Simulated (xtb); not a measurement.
C$_{2}$H$_{4}$Cl$_{2}$Si: geometry relaxation (part 1 of 3)

The run: geometry relaxation of C$_{2}$H$_{4}$Cl$_{2}$Si. Method and program: GFN2-xTB (xtb 6.7.1).

The geometry: force field.

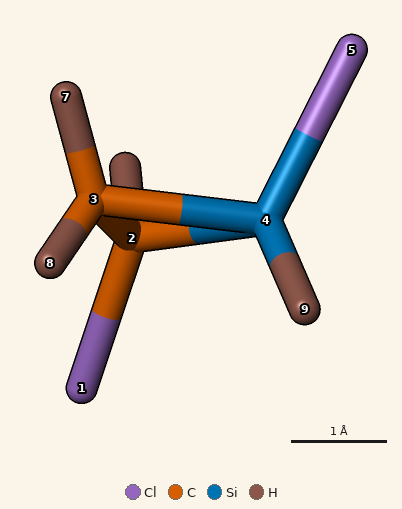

The structure as given in the input (stick view, seen at a tilt; atoms are numbered from 1 in the order of the input). Bond lengths as drawn: Cl–Si 2.01 Å, C–C 1.47 Å, C–Cl 1.76 Å, C–H 1.08 to 1.13 Å, C–Si 1.80 to 1.84 Å and H–Si 1.46 Å.

Input file (input.xyz):
```
9
start
Cl    -1.01360000    -1.76960000     1.42280000
C     -0.26680000    -0.25980000     0.90500000
C      0.81960000    -0.34630000    -0.07960000
Si    -0.69800000     0.52070000    -0.65860000
Cl    -0.30270000     2.47440000    -0.88950000
H     -0.14700000     0.41550000     1.75650000
H      1.70710000     0.34260000     0.01660000
H      1.06810000    -1.25290000    -0.60540000
H     -1.07830000    -0.17080000    -1.88510000
```

File input.inp:
```
$chrg 0
$spin 0
$end
```

Launch command:
```bash
xtb -o --json --input input.inp -- input.xyz | tee run.log
```

Log:
```
* xtb version 6.7.1
   ID    Z sym.   atoms
    1   17 Cl     1, 5
    2    6 C      2, 3
    3   14 Si     4
    4    1 H      6-9

           -------------------------------------------------
          |                Calculation Setup                |
           -------------------------------------------------

          program call               : xtb -o --json --input input.inp -- input.xyz
          coordinate file            : input.xyz
          omp threads                :                     1

           -------------------------------------------------
          |                 G F N 2 - x T B                 |
           -------------------------------------------------

      * Hamiltonian:
        H0-scaling (s, p, d)           1.850000    2.230000    2.230000
        zeta-weighting                 0.500000
      * Dispersion:
        s8                             2.700000
        a1                             0.520000
        a2                             5.000000
        s9                             5.000000
      * Repulsion:
        kExp                           1.500000    1.000000
        rExp                           1.000000
      * Coulomb:
        alpha                          2.000000
        third order                    shell-resolved
        anisotropic                    true
        a3                             3.000000
        a5                             4.000000
        cn-shift                       1.200000
        cn-exp                         4.000000
        max-rad                        5.000000

          ...................................................
          :                      SETUP                      :
          :.................................................:
          :  # basis functions                  42          :
          :  # atomic orbitals                  39          :
          :  # shells                           17          :
          :  # electrons                        30          :
          :  max. iterations                   250          :
          :  Hamiltonian                  GFN2-xTB          :
          :  restarted?                      false          :
          :  GBSA solvation                  false          :
          :  PC potential                    false          :
          :  electronic temp.          300.0000000     K    :
          :  accuracy                    1.0000000          :
          :  -> integral cutoff          0.2500000E+02      :
          :  -> integral neglect         0.1000000E-07      :
          :  -> SCF convergence          0.1000000E-05 Eh   :
          :  -> wf. convergence          0.1000000E-03 e    :
          :  Broyden damping             0.4000000          :
          :  net charge                          0          :
          :  unpaired electrons                  0          :
          ...................................................

 iter      E             dE          RMSdq      gap      omega  full diag
   1    -17.1454723 -0.171455E+02  0.660E+00    3.92       0.0  T
   2    -17.2176122 -0.721400E-01  0.304E+00    2.94       1.0  T
   3    -17.2250447 -0.743240E-02  0.291E+00    3.53       1.0  T
   4    -17.2415290 -0.164843E-01  0.104E+00    3.23       1.0  T
   5    -17.2428226 -0.129365E-02  0.586E-01    3.26       1.0  T
   6    -17.2428821 -0.594863E-04  0.235E-01    3.25       1.0  T
   7    -17.2429464 -0.642986E-04  0.157E-01    3.25       1.0  T
   8    -17.2429816 -0.352454E-04  0.597E-02    3.24       1.0  T
   9    -17.2429923 -0.106851E-04  0.373E-02    3.24       1.0  T
  10    -17.2429957 -0.337103E-05  0.232E-02    3.24       1.4  T
  11    -17.2429975 -0.178025E-05  0.876E-03    3.24       3.8  T
  12    -17.2429974  0.439366E-07  0.643E-03    3.24       5.2  T
  13    -17.2429976 -0.180433E-06  0.437E-03    3.24       7.6  T
  14    -17.2429977 -0.532200E-07  0.217E-03    3.24      15.3  T
  15    -17.2429977 -0.176703E-07  0.775E-04    3.24      43.0  T
  16    -17.2429977 -0.572566E-09  0.500E-04    3.24      66.7  T

   *** convergence criteria satisfied after 16 iterations ***

         #    Occupation            Energy/Eh            Energy/eV
      -------------------------------------------------------------
         1        2.0000           -1.0739901             -29.2248
       ...           ...                  ...                  ...
         9        2.0000           -0.4759216             -12.9505
        10        2.0000           -0.4683990             -12.7458
        11        2.0000           -0.4574203             -12.4470
        12        2.0000           -0.4517933             -12.2939
        13        2.0000           -0.4249930             -11.5646
        14        2.0000           -0.4119376             -11.2094
        15        2.0000           -0.3671294              -9.9901 (HOMO)
        16                         -0.2479441              -6.7469 (LUMO)
        17                         -0.1946609              -5.2970
        18                         -0.1726277              -4.6974
        19                         -0.1302457              -3.5442
        20                         -0.1087850              -2.9602
       ...                                ...                  ...
        39                          0.7901293              21.5005
      -------------------------------------------------------------
                  HL-Gap            0.1191853 Eh            3.2432 eV
             Fermi-level           -0.3075367 Eh           -8.3685 eV

 SCC (total)                   0 d,  0 h,  0 min,  0.007 sec
 SCC setup                      ...        0 min,  0.000 sec (  0.841%)
 Dispersion                     ...        0 min,  0.000 sec (  0.490%)
 classical contributions        ...        0 min,  0.000 sec (  0.082%)
 integral evaluation            ...        0 min,  0.001 sec ( 11.535%)
 iterations                     ...        0 min,  0.005 sec ( 65.821%)
 molecular gradient             ...        0 min,  0.001 sec ( 20.209%)
 printout                       ...        0 min,  0.000 sec (  0.885%)

         :::::::::::::::::::::::::::::::::::::::::::::::::::::
         ::                     SUMMARY                     ::
         :::::::::::::::::::::::::::::::::::::::::::::::::::::
         :: total energy             -17.111917435304 Eh    ::
         :: gradient norm              0.118906710621 Eh/a0 ::
         :: HOMO-LUMO gap              3.243197626982 eV    ::
         ::.................................................::
         :: SCC energy               -17.242992511018 Eh    ::
         :: -> isotropic ES            0.024451731723 Eh    ::
         :: -> anisotropic ES         -0.000221648585 Eh    ::
         :: -> anisotropic XC          0.002998838788 Eh    ::
         :: -> dispersion             -0.006720777389 Eh    ::
         :: repulsion energy           0.131075075713 Eh    ::
         :: add. restraining           0.000000000000 Eh    ::
         :: total charge              -0.000000000000 e     ::
         :::::::::::::::::::::::::::::::::::::::::::::::::::::

      -----------------------------------------------------------
     |                   =====================                   |
     |                        A N C O P T                        |
     |                   =====================                   |
     |               Approximate Normal Coordinate               |
     |                Rational Function Optimizer                |
      -----------------------------------------------------------

          ...................................................
          :                      SETUP                      :
          :.................................................:
          :   optimization level            normal          :
          :   max. optcycles                   200          :
          :   ANC micro-cycles                  20          :
          :   degrees of freedom                21          :
          :.................................................:
          :   RF solver                   davidson          :
          :   write xtbopt.log                true          :
          :   linear?                        false          :
          :   energy convergence         0.5000000E-05 Eh   :
          :   grad. convergence          0.1000000E-02 Eh/α :
          :   maximum RF displ.          1.0000000          :
          :   Hlow (freq-cutoff)         0.1000000E-01      :
          :   Hmax (freq-cutoff)         5.0000000          :
          :   S6 in model hess.         20.0000000          :
          ...................................................

generating ANC from exact Hessian ...
Using Lindh-Hessian (1995)
 Shifting diagonal of input Hessian by    5.2103519470681463E-003
 Lowest  eigenvalues of input Hessian
    0.000000    0.000000    0.000000    0.000000    0.000000    0.000000
    0.010000    0.016948    0.020137    0.026164    0.036193    0.038741
    0.052505    0.074041    0.099524    0.116832    0.152953    0.167926
 Highest eigenvalues
    0.588419    0.892322    1.027792    1.059034    1.261555    1.642332

........................................................................
.............................. CYCLE    1 ..............................
........................................................................

 iter      E             dE          RMSdq      gap      omega  full diag
   1    -17.2429977 -0.172430E+02  0.866E-05    3.24       0.0  T
   2    -17.2429977 -0.748912E-11  0.731E-05    3.24     455.7  T
   3    -17.2429977 -0.382272E-11  0.589E-05    3.24     565.8  T
     SCC iter.                  ...        0 min,  0.001 sec
     gradient                   ...        0 min,  0.001 sec
 * total energy  :   -17.1119174 Eh     change       -0.8567582E-09 Eh
   gradient norm :     0.1189064 Eh/α   predicted     0.0000000E+00 (-100.00%)
   displ. norm   :     0.5232260 α      lambda       -0.2511158E-01
   maximum displ.:     0.3054895 α      in ANC's #2, #4, #3, ...

........................................................................
.............................. CYCLE    2 ..............................
........................................................................

 iter      E             dE          RMSdq      gap      omega  full diag
   1    -17.2451230 -0.172451E+02  0.139E+00    3.51       0.0  T
   2    -17.2455795 -0.456503E-03  0.819E-01    3.49       1.0  T
   3    -17.2451351  0.444431E-03  0.502E-01    3.53       1.0  T
   4    -17.2457227 -0.587581E-03  0.242E-01    3.47       1.0  T
   5    -17.2459093 -0.186635E-03  0.108E-01    3.49       1.0  T
   6    -17.2459175 -0.821358E-05  0.464E-02    3.49       1.0  T
   7    -17.2459199 -0.236339E-05  0.301E-02    3.49       1.1  T
   8    -17.2459221 -0.225646E-05  0.209E-02    3.49       1.6  T
   9    -17.2459235 -0.133719E-05  0.744E-03    3.50       4.5  T
  10    -17.2459237 -0.186423E-06  0.466E-03    3.50       7.1  T
  11    -17.2459237 -0.636002E-07  0.214E-03    3.50      15.6  T
  12    -17.2459237 -0.131434E-07  0.118E-03    3.50      28.3  T
  13    -17.2459237 -0.389912E-08  0.269E-04    3.50     124.0  T
  14    -17.2459237 -0.670646E-10  0.107E-04    3.50     312.1  T
     SCC iter.                  ...        0 min,  0.004 sec
     gradient                   ...        0 min,  0.001 sec
 * total energy  :   -17.1292941 Eh     change       -0.1737668E-01 Eh
   gradient norm :     0.0484400 Eh/α   predicted    -0.1599313E-01 (  -7.96%)
   displ. norm   :     0.4200205 α      lambda       -0.8047733E-02
   maximum displ.:     0.2925708 α      in ANC's #2, #4, #1, ...

........................................................................
.............................. CYCLE    3 ..............................
........................................................................

 iter      E             dE          RMSdq      gap      omega  full diag
   1    -17.2441148 -0.172441E+02  0.112E+00    3.80       0.0  T
   2    -17.2444337 -0.318887E-03  0.678E-01    3.78       1.0  T
   3    -17.2441534  0.280276E-03  0.467E-01    3.82       1.0  T
   4    -17.2445493 -0.395916E-03  0.180E-01    3.77       1.0  T
   5    -17.2446479 -0.985756E-04  0.922E-02    3.79       1.0  T
   6    -17.2446519 -0.397952E-05  0.313E-02    3.79       1.1  T
   7    -17.2446533 -0.145416E-05  0.180E-02    3.79       1.9  T
   8    -17.2446539 -0.530193E-06  0.126E-02    3.79       2.6  T
   9    -17.2446543 -0.455121E-06  0.525E-03    3.79       6.4  T
  10    -17.2446544 -0.676575E-07  0.337E-03    3.79       9.9  T
  11    -17.2446544 -0.436986E-07  0.199E-03    3.79      16.7  T
  12    -17.2446545 -0.129344E-07  0.970E-04    3.79      34.4  T
  13    -17.2446545 -0.274153E-08  0.224E-04    3.79     148.5  T
     SCC iter.                  ...        0 min,  0.003 sec
     gradient                   ...        0 min,  0.001 sec
 * total energy  :   -17.1341902 Eh     change       -0.4896075E-02 Eh
   gradient norm :     0.0190442 Eh/α   predicted    -0.4733748E-02 (  -3.32%)
   displ. norm   :     0.1919856 α      lambda       -0.1736653E-02
   maximum displ.:     0.1334325 α      in ANC's #2, #4, #3, ...

........................................................................
.............................. CYCLE    4 ..............................
........................................................................
```

The xtb run behind this (9 atoms in its input) took 0.07 s on one thread of Arm Neoverse V2. The host was shared with other jobs.
